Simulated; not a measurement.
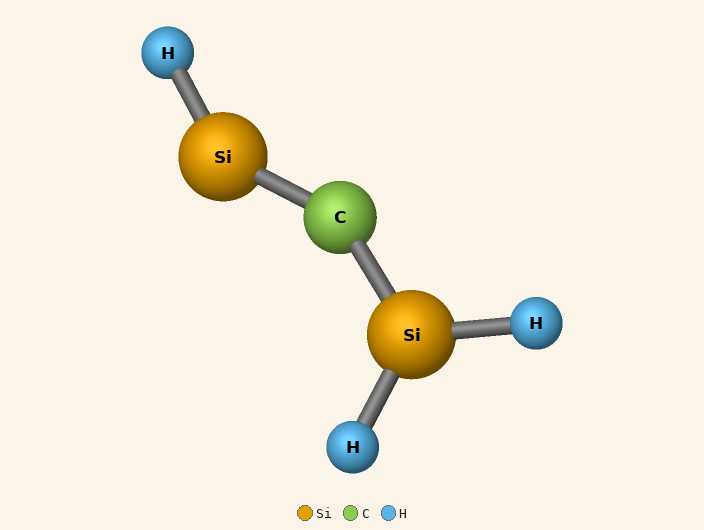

Simulated data, not a measurement (program: the program).

Ball-and-stick drawing of a structure. Every bond is drawn as one stick, whatever its order.

The species has charge +1 and is a spin singlet.

Describe the molecule.

It has 6 atoms: 1 carbon, 3 hydrogen and 2 silicon (CH₃Si₂⁺). All atoms lie on one plane. Coordination: 1 Si trigonal planar; 1 C bent; 1 Si bent.

Timing: a run of the PBE0-D4/def2-TZVP calculation behind this (6 atoms in its input) took 13 s of wall time on 2 threads of Arm Neoverse V2. The host was shared, so the time is rough. The program was a development build.
